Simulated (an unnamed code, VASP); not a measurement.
## Lu (Lu strained to the junction's net) in two plane-wave programs

Wanted: the spread between two codes on one cell, functional and k mesh. The structure shown is the end of the unnamed-code relaxation below.

Program: the unnamed code. Level of theory: plane waves, with VASP 6.6.1 beside it; single point at PBE. Results are calculated unless marked as measured.

## 1. The structure

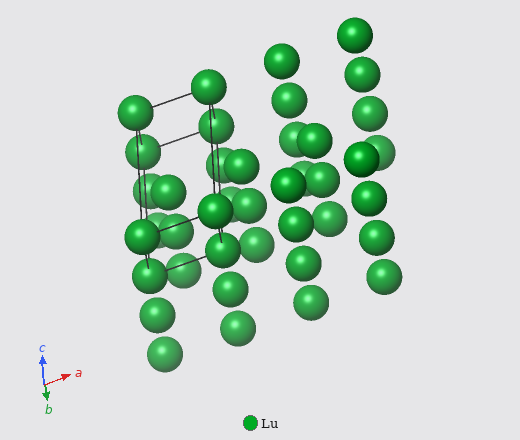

Start, viewed from a free direction; lutetium green. 3×3×1 cells are drawn. Some periodic images of atoms are drawn too.

## 2. The unnamed code: relaxation, PBE

The unnamed code runs on its default PAW (the set named soft_2) files.

This run makes the geometry at which the two programs are then compared.

Input file input.yaml:

```yaml
crystal:
  lattice:
    - [3.52, 0.0, 0.0]
    - [-1.76, 3.0484094213, 0.0]
    - [0.0, 0.0, 5.47]
  atoms:
    - { symbol: Lu, position: [0.0, 0.0, 0.0] }
    - { symbol: Lu, position: [0.3333333333, 0.6666666667, 0.5] }
kpoints:
  mp_grid: { grid: [12, 12, 6] }
scf:
  occupations: { method: fermi_dirac, width: 0.1 }
  max_iter: 150
hamiltonian:
  xc: pbe
relax:
  f_tol: 0.01
  max_steps: 40
  cell: { fix: [a, b, angles] }
```

Command:

```bash
$ dft run input.yaml --threads 4 --pin off --max-ram 10240MiB --backend cpu --events-out ev --progress --plain --runs-dir out
```

Numbers of over 12 decimals in the logs are rounded to 6 here.

The log of the run:

```text
band count auto-derived: 31 (N_el = 50.0; filled up to band 25; 30 by the electrons, moments and atoms)
Engine: dft, aarch64-unknown-linux-gnu
Pseudopotentials: kind: paw
Pseudopotential: Lu, paw, valence charge 25, recommended cutoff 420 eV (normal), Lu.paw
Functional definition: PBE
  parameter kappa = 0.804
  parameter beta = 0.066725
  exchange = pbe_x(kappa = kappa, mu = beta*pi^2/3)
  correlation = pbe_c(beta = beta)
Crystal: 2 atoms, lattice volume = 58.695 Å³
Basis set: ecut = 420 eV, 1105 PW (Γ), exchange–correlation on 48×48×80 points (8 copies of the dense FFT grid, shifted against one another)
Bands: 31, of which v1, the nominal top of the filled ones, is band 25 counted from 1 (24 counted from 0)
Symmetry: 24 space group operations
Space group: P63/mmc (ITA 194), of the structure as read, at distance tolerance 3.9e-5 Å
k-points: 76 of 864
Non-local potential: Lu, projectors of the file, l = 0: 3, l = 1: 2, l = 2: 2, l = 3: 3
PAW form: soft (Blöchl's): semilocal exchange-correlation on the pseudo side does not see the compensation charge
PAW one-centre angular grid: Lu, 590 points (default); XC on 64 Gauss nodes
Initial density: superposition of atomic densities (neutral atoms: chi_scale 0, normalization atom), corrected by the library's trained network
Initial wavefunctions: pseudopotential atomic-orbital guess
Functional: x = pbe(κ = 0.804, μ = 0.219515), c = pbe(β = 0.066725)
SCF iter   1: F=—  HF=-29464.913056 eV  |F-HF|=—  |Δ(HF+E_count)|=         —  Δρ=1.85e-3  dr2=1.29e-3  ethr=1.77e-3  ⟨swp⟩=5.2  Hψ=9981  notcnv=0
preconditioner: auto → Kerker (q_TF=auto, 2.656 Å⁻¹)  [metal: Δε(μ)=0.008 eV  Ē_g=12.678 eV  σ=0.100 eV  W_gap=0.02  n_scr=22 (ndim 8)  ℏωp=32.9 eV  f_vac=0.000  D(μ)=3.35/eV (n_scr^D=34)]
SCF iter   2: F=—  HF=-29464.907417 eV  |F-HF|=—  |Δ(HF+E_count)|=   5.64e-3  Δρ=1.93e-3  dr2=1.71e-3  ethr=2.57e-6  ⟨swp⟩=3.6  Hψ=7208  notcnv=0
SCF iter   3: F=—  HF=-29464.905458 eV  |F-HF|=—  |Δ(HF+E_count)|=   1.96e-3  Δρ=9.54e-4  dr2=4.62e-4  ethr=2.57e-6  ⟨swp⟩=3.2  Hψ=5415  notcnv=0
SCF iter   4: F=—  HF=-29464.905355 eV  |F-HF|=—  |Δ(HF+E_count)|=   1.03e-4  Δρ=3.94e-4  dr2=8.25e-5  ethr=9.23e-7  ⟨swp⟩=2.1  Hψ=4484  notcnv=0
SCF iter   5: F=—  HF=-29464.905359 eV  |F-HF|=—  |Δ(HF+E_count)|=   4.17e-6  Δρ=7.58e-5  dr2=2.93e-6  ethr=1.65e-7  ⟨swp⟩=2.0  Hψ=3926  notcnv=0
SCF iter   6: F=—  HF=-29464.905360 eV  |F-HF|=—  |Δ(HF+E_count)|=   1.62e-6  Δρ=1.42e-5  dr2=7.09e-8  ethr=2.00e-10  ⟨swp⟩=6.0  Hψ=16400  notcnv=0
SCF iter   7: F=—  HF=-29464.905360 eV  |F-HF|=—  |Δ(HF+E_count)|=   8.95e-7  Δρ=5.18e-6  dr2=7.47e-9  ethr=1.42e-10  ⟨swp⟩=6.7  Hψ=12466  notcnv=0
SCF iter   8: F=—  HF=-29464.905359 eV  |F-HF|=—  |Δ(HF+E_count)|=   2.34e-7  Δρ=3.53e-6  dr2=1.97e-9  ethr=1.49e-11  ⟨swp⟩=6.0  Hψ=11305  notcnv=0
SCF iter   9: F=-29464.905359 eV  HF=-29464.905359 eV  |F-HF|=1.71e-9  |Δ(HF+E_count)|=   3.44e-8  Δρ=4.49e-7  dr2=4.78e-11  ethr=3.94e-12  ⟨swp⟩=5.8  Hψ=10708  notcnv=0
SCF 1 converged in 9 iterations: F = -29464.905359 eV  dr2 = 4.78e-11
  greatest PAW one-centre occupation: 0.998 electrons in one spin orbital (limit 2), on the Lu atom at site 1 (counted from 0), in its partial waves of l = 0
relax step   1: F+E_penalty+E_count = -29464.90535924 eV  Δ(F+E_penalty+E_count) = +0.000e0 eV  max|allowed force component| = 1.388e-17 eV/Å  Δτ_max = 0.0000 Å  P = -0.269 GPa  Ω = 58.695 Å³  fix = [a, b, alpha, beta, gamma]  reactions: a -0.422, b -0.422 GPa  (9 SCF iters, dr2 threshold 1.00e-7 eV, accepted)
Initial density: handed on by an earlier stage of this run
Initial wavefunctions: pseudopotential atomic-orbital guess (no wavefunctions were taken with the density)
iter 1 solved again at ethr=4.04e-8 eV; its pass at ethr=3.10e-3 eV (dr2=2.02e-5 eV) is discarded
SCF iter   1: F=—  HF=-29464.905358 eV  |F-HF|=—  |Δ(HF+E_count)|=         —  Δρ=9.29e-7  dr2=8.66e-11  ethr=4.04e-8  ⟨swp⟩=6.4  Hψ=22016  notcnv=0
eigensolver tolerance schedule: the retry pair's looser diagonalisation over-reported the residual by 233305.19 of it (diagonalisation noise at an unbounded share of the residual, at the tolerance the schedule requests for it); recorded, not acted on — ethr = c·dr2/N_el stays at c = 1.0e-1
preconditioner: auto → Kerker (q_TF=auto, 2.656 Å⁻¹)  [metal: Δε(μ)=0.007 eV  Ē_g=12.707 eV  σ=0.100 eV  W_gap=0.02  n_scr=22 (ndim 8)  ℏωp=32.9 eV  f_vac=0.000  D(μ)=3.35/eV (n_scr^D=34)]
SCF iter   2: F=—  HF=-29464.905359 eV  |F-HF|=—  |Δ(HF+E_count)|=   1.66e-6  Δρ=1.22e-6  dr2=5.98e-10  ethr=1.00e-12  ⟨swp⟩=5.3  Hψ=9690  notcnv=0
SCF iter   3: F=—  HF=-29464.905359 eV  |F-HF|=—  |Δ(HF+E_count)|=  5.68e-10  Δρ=4.62e-7  dr2=8.23e-11  ethr=1.00e-12  ⟨swp⟩=3.3  Hψ=5467  notcnv=0
SCF iter   4: F=-29464.905359 eV  HF=-29464.905359 eV  |F-HF|=3.64e-12  |Δ(HF+E_count)|=  2.18e-11  Δρ=1.20e-7  dr2=8.79e-12  ethr=1.00e-12  ⟨swp⟩=7.6  Hψ=16773  notcnv=0
SCF 2 converged in 4 iterations: F = -29464.905359 eV  dr2 = 8.79e-12
relax step   2: F+E_penalty+E_count = -29464.90535924 eV  Δ(F+E_penalty+E_count) = -1.142e-9 eV  max|allowed force component| = 1.388e-17 eV/Å  Δτ_max = 0.0000 Å  P = -0.269 GPa  Ω = 58.695 Å³  fix = [a, b, alpha, beta, gamma]  reactions: a -0.422, b -0.422 GPa  stress off target by 3.58e-2 GPa on what of the cell is left free  SCF on the basis re-selected at this cell (its energy is not comparable with the rows above)  (4 SCF iters)
basis re-selected at this cell: Δ(F+E_penalty+E_count) = -1.142e-9 eV, ΔP = -0.000 GPa vs the last step (what re-selecting the basis moved, of the pressure what is left beyond the Pulay correction that the steps carried, after the strain that the cell walked since its last selection, with what the two solves' SCF thresholds leave and, on support functions, any second-order correction that the steps lacked; it is no m [...]
SCF converged after 4 iterations
Free energy (F): -29464.905359 eV
Harris-Foulkes:  -29464.905359 eV  (|F-HF|=3.64e-12)
Internal energy: -29464.797354 eV  (E = F + TS)
E sigma→0 (E₀):  -29464.851357 eV
Entropy (-TS):   -0.108005 eV (-54.003 meV/atom)
Fermi energy:    13.590633 eV
--- Per-component energies (eV) ---
  E_band       = -14.282474
  E_kinetic    = 835.315503
  E_local      = -13498.852987  (includes V_loc(G=0)·N_el)
  E_nonlocal   = 1153.225998
  E_hartree    = 5653.309344
  E_xc         = -435.305364
  E_vxc        = -515.137793  (∫ρ·V_xc dr)
  E_paw        = -14748.609880  (= ΣΔE_a)
  E_vpaw       = 704.547736  (= ΣTr[D̂ρ^β])
  E_aug_tail   = 0.000068  (compensation charges beyond the density's cutoff)
  E_ewald      = -8423.880037
  E_smearing   = -0.108005  (= −TS)
  E_closure    = -0.000000  (closes the sum)
  Σ components = -29464.905359   (vs F -29464.905359, Δ=0.00e0)
--- Forces (eV/Å), atoms counted from 1 ---
  atom   1  Lu     0.00000000    -0.00000000     0.00000000
  atom   2  Lu     0.00000000     0.00000000     0.00000000
  max |Σ_I F_I| component: 9.25e-18 eV/Å
--- Stress (GPa, compression-positive) ---
       -0.421980       0.000000       0.000000
       -0.000000      -0.421980       0.000000
        0.000000       0.000000       0.035840
  P = ⅓ Tr σ = -0.2694 GPa (-2.694 kbar)
--- Relaxed structure (1 steps of the walk, 1 accepted, 1 SCFs on fresh bases) ---
  F+E_penalty+E_count = -29464.90535924 eV   max|allowed force component| = 1.388e-17 eV/Å   (the final SCF, on the basis selected at the relaxed cell)
  cell:  # Å, volume = 58.6953 Å³
    - [3.520000, 0.0, 0.0]
    - [-1.760000, 3.048409, 0.0]
    - [0.0, 0.0, 5.47]
  atoms:
    - { symbol: Lu, position: [9.25185853962003e-18, -5.08852219630634e-17, 0.0] }
    - { symbol: Lu, position: [0.333333, 0.666667, 0.500000] }
```

It took 4.3 s on 4 threads of Arm Neoverse V2, shared host; peak memory 0.42 GiB.

## 3. VASP: single point, PBE

The same cell, functional, mesh and smearing now go to VASP, with its own data sets and cutoff.

Lines of VASP's logs that name or quote its potential files are left out.

Input file INCAR:

```
SYSTEM = Lu
PREC = Accurate
ENCUT = 400
EDIFF = 1E-06
NELM = 100
ISMEAR = -1
SIGMA = 0.1
LREAL = .FALSE.
ALGO = Normal
GGA = PE
NBANDS = 15
LORBIT = 11
LWAVE = .FALSE.
LCHARG = .FALSE.
KPAR = 4
ISIF = 2
```

Input file POSCAR:

```
Lu
1.0
    3.5200000000      0.0000000000      0.0000000000
   -1.7600000000      3.0484094213      0.0000000000
    0.0000000000      0.0000000000      5.4700000000
Lu
2
Direct
    0.0000000000      0.0000000000      0.0000000000
    0.3333333333      0.6666666667      0.5000000000
```

Input file KPOINTS:

```
Automatic mesh
0
Gamma
12 12 6
0 0 0
```

PAW data sets: Lu_3 (PBE family, release 64).

Command:

```bash
$ mpirun -np 4 vasp_std
```

The log of the run:

```text
[banner, memory and clock lines left out]
running    4 mpi-ranks, on    1 nodes
 distrk:  each k-point on    1 cores,    4 groups
 distr:  one band on    1 cores,    1 groups

 POSCAR found type information on POSCAR Lu
 POSCAR found :  1 types and       2 ions
 LDA part: xc-table for (Slater+PW92), standard interpolation
 POSCAR, INCAR and KPOINTS ok, starting setup
 FFT: planning ... GRIDC
 FFT: planning ... GRID_SOFT
 FFT: planning ... GRID
 WAVECAR not read
 entering main loop
       N       E                     dE             d eps       ncg     rms          rms(c)
DAV:   1     0.405163483885E+02    0.40516E+02   -0.78237E+03  4301   0.115E+03
DAV:   2    -0.725364206988E+01   -0.47770E+02   -0.46134E+02  3979   0.620E+02
DAV:   3    -0.888612448360E+01   -0.16325E+01   -0.16177E+01  2998   0.545E+01
DAV:   4    -0.896548471652E+01   -0.79360E-01   -0.78182E-01  4055   0.806E+00
DAV:   5    -0.896757549466E+01   -0.20908E-02   -0.20904E-02  3054   0.271E+00    0.254E+01
DAV:   6    -0.895596100557E+01    0.11614E-01   -0.33704E-02  3944   0.370E+00    0.151E+01
DAV:   7    -0.896319349436E+01   -0.72325E-02   -0.63674E-02  3893   0.490E+00    0.367E-01
DAV:   8    -0.896305043488E+01    0.14306E-03   -0.42696E-03  3891   0.728E-01    0.974E-02
DAV:   9    -0.896305859001E+01   -0.81551E-05   -0.20262E-04  3674   0.187E-01    0.269E-02
DAV:  10    -0.896305401197E+01    0.45780E-05   -0.20792E-05  3791   0.610E-02    0.276E-02
DAV:  11    -0.896305439115E+01   -0.37918E-06   -0.66500E-07  2050   0.145E-02
   1 F= -.89630544E+01 E0= -.89088041E+01  d E =-.108501E+00
```

OUTCAR, selected parts (step 3):

```text
ion  position               nearest neighbor table
   1  0.000  0.000  0.000-   2 3.41   2 3.41   2 3.41   2 3.41   2 3.41   2 3.41
   2  0.333  0.667  0.500-   1 3.41   1 3.41   1 3.41   1 3.41   1 3.41   1 3.41

  LATTYP: Found a hexagonal cell.
 ALAT       =     3.5200000000
 C/A-ratio  =     1.5539772727

 Subroutine GETGRP returns: Found 24 space group operations
 (whereof 12 operations were pure point group operations)

The static configuration has the point symmetry D_3h.
 The point group associated with its full space group is D_6h.

 Found     76 irreducible k-points:

   k-points           NKPTS =     76   k-points in BZ     NKDIM =     76   number of bands    NBANDS=     15

   dimension x,y,z NGX =    24 NGY =   24 NGZ =   36
   dimension x,y,z NGXF=    48 NGYF=   48 NGZF=   72

   ENCUT  =  400.0 eV  29.40 Ry    5.42 a.u.   5.74  5.74  8.92*2*pi/ulx,y,z

   NELECT =      18.0000    total number of electrons

 k-points in reciprocal lattice and weights: Automatic mesh
   0.00000000  0.00000000  0.00000000       0.001
   0.08333333  0.00000000  0.00000000       0.007
   0.16666667  0.00000000  0.00000000       0.007
   0.25000000  0.00000000  0.00000000       0.007
   0.33333333  0.00000000  0.00000000       0.007
   0.41666667  0.00000000  0.00000000       0.007
   0.50000000  0.00000000  0.00000000       0.003
   0.08333333  0.08333333  0.00000000       0.007
   0.16666667  0.08333333  0.00000000       0.014
[...]
0.33333333  0.25000000  0.50000000       0.014
   0.33333333  0.33333333  0.50000000       0.002

 average (electrostatic) potential at core
       1 -32.7017       2 -32.7017

 E-fermi :   2.7878

 k-point     1 :       0.0000    0.0000    0.0000
  band No.  band energies     occupation
    ...
      4     -23.7466      2.00000
      5     -23.7466      2.00000
      6     -23.7141      2.00000
      7      -3.2376      2.00000
      8       0.4200      2.00000
      9       3.4972      0.00166
     10       4.9813      0.00000
     11       4.9813      0.00000
     12       5.4564      0.00000
     13       5.7292      0.00000
    ...

 k-point     2 :       0.0833    0.0000    0.0000
  band No.  band energies     occupation
    ...
      4     -23.7691      2.00000
      5     -23.7494      2.00000
      6     -23.7196      2.00000
      7      -3.0736      2.00000
      8       0.5853      2.00000
      9       3.3739      0.00568
     10       4.5617      0.00000
     11       5.1360      0.00000
     12       5.4992      0.00000
     13       5.7637      0.00000
    ...

 k-point     3 :       0.1667    0.0000    0.0000
  band No.  band energies     occupation
    ...
      4     -23.8292      2.00000
      5     -23.7573      2.00000
      6     -23.7362      2.00000
      7      -2.5990      2.00000
      8       1.0400      2.00000
      9       3.0583      0.12530
     10       3.8959      0.00003
     11       4.9968      0.00000
     12       5.4953      0.00000
     13       5.5933      0.00000
    ...

  Total        0.0417055      0.0417055      0.1932547      0.0000000      0.0000000      0.0000000
  in kB        1.1384145      1.1384145      5.2751817      0.0000000      0.0000000      0.0000000
  external PRESSURE =       2.5173369 kB  Pullay stress =       0.0000000 kB

  energy-cutoff  :      400.00
  volume of cell :       58.70
      direct lattice vectors                 reciprocal lattice vectors
     3.520000000  0.000000000  0.000000000     0.284090909  0.164019963  0.000000000
    -1.760000000  3.048409421  0.000000000     0.000000000  0.328039926  0.000000000
     0.000000000  0.000000000  5.470000000     0.000000000  0.000000000  0.182815356

 POSITION                                       TOTAL-FORCE (eV/Angst)
 -----------------------------------------------------------------------------------
      0.00000      0.00000      0.00000        -0.000000      0.000000      0.000000
     -0.00000      2.03227      2.73500         0.000000     -0.000000      0.000000
 -----------------------------------------------------------------------------------
    total drift:                                0.000000     -0.000000     -0.000000

  FREE ENERGIE OF THE ION-ELECTRON SYSTEM (eV)
  ---------------------------------------------------
  free  energy   TOTEN  =        -8.9630543911 eV

  energy  without entropy=       -8.8545537517  energy(sigma->0) =       -8.90880407

 total charge
# of ion       s       p       d       tot
------------------------------------------
    1        0.498   6.425   0.908   7.831
    2        0.498   6.425   0.908   7.831
--------------------------------------------------
tot          0.996  12.851   1.815  15.662

[... 3 further parts left out ...]
```

The data set Lu_3 holds the 4f electrons frozen in the core, so no f bands or f moments appear.

## 4. Comparison

Known differences besides the PAW data sets themselves: the data sets hold 50 valence electrons in the unnamed code (default PAW (the set named soft_2) files) and 18 in VASP; the cutoff is 420 eV in the unnamed code and 400 eV in VASP; VASP leaves aspherical gradient terms in its spheres out (LASPH is not set), the unnamed code keeps them; the unnamed code's pressure holds a Pulay correction, VASP's none. Total energies have different zeros and are not compared.

Compared:

```tsv
quantity	unnamed code	VASP	difference
pressure (GPa)	-0.27	0.25	-0.52
```

## 5. What moves the difference

How far does this hang on the set-up? Further runs change one program's set-up at a time, as the table lists.

```tsv
run	difference in pressure (GPa)
as above	-0.52
VASP with the data sets Lu and a cutoff of 520 eV	-0.36
```

## 6. Results

| Property | Result |
| --- | --- |
| difference in pressure (single point, PBE) | -0.52 GPa |

In words: The difference in pressure is -0.52 GPa (single point, PBE), within the 1 GPa picked in this series as the mark of a large difference. For single point, PBE: VASP with the data sets Lu and a cutoff of 520 eV cuts the difference in pressure from -0.52 to -0.36 GPa; whether that points to the cause isn't shown. How closely two codes agree says nothing of how well the functional describes the real material.

[Lines on the potential files, build, host, timing and source positions are cut from VASP's logs without a mark.]

[Logs are printed without paths, hosts, clocks, repeated set-up lines and the standing remarks that a program may print on its own settings, such as how far it seeks lower states.]

[Hosts, paths, dates, database ids (printed as entryN), source tags and the programs' standing remarks are cut or masked in the printed files.]
